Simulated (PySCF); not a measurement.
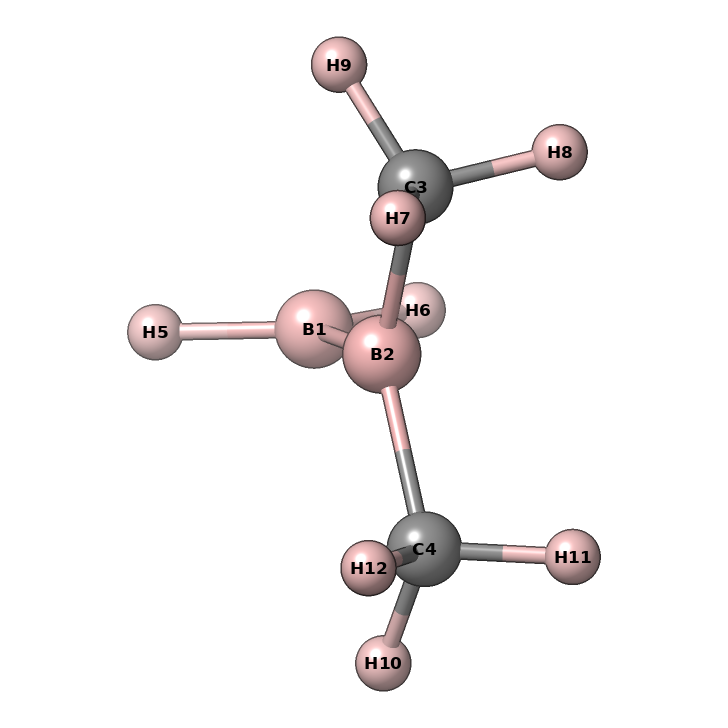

B1 lies behind B2. The molecule seen a little off the B2–B1 bond, B2 in front. Distant atoms are faded towards the background colour. Computed geometry: PBE0-D3(BJ)/def2-SVP optimisation. No frequency run is at hand to confirm it as a minimum.

What is the torsion angle C3–B2–B1–H5? The sign is positive where the front bond must turn clockwise to cover the back bond.

−93°, about perpendicular.

Timing: the PBE0-D3(BJ)/def2-SVP geometry optimisation behind this (12 atoms in its input) needed 12 s on one thread of Arm Neoverse V2, with a peak memory of 0.39 GiB. The host was shared, so the time is rough.
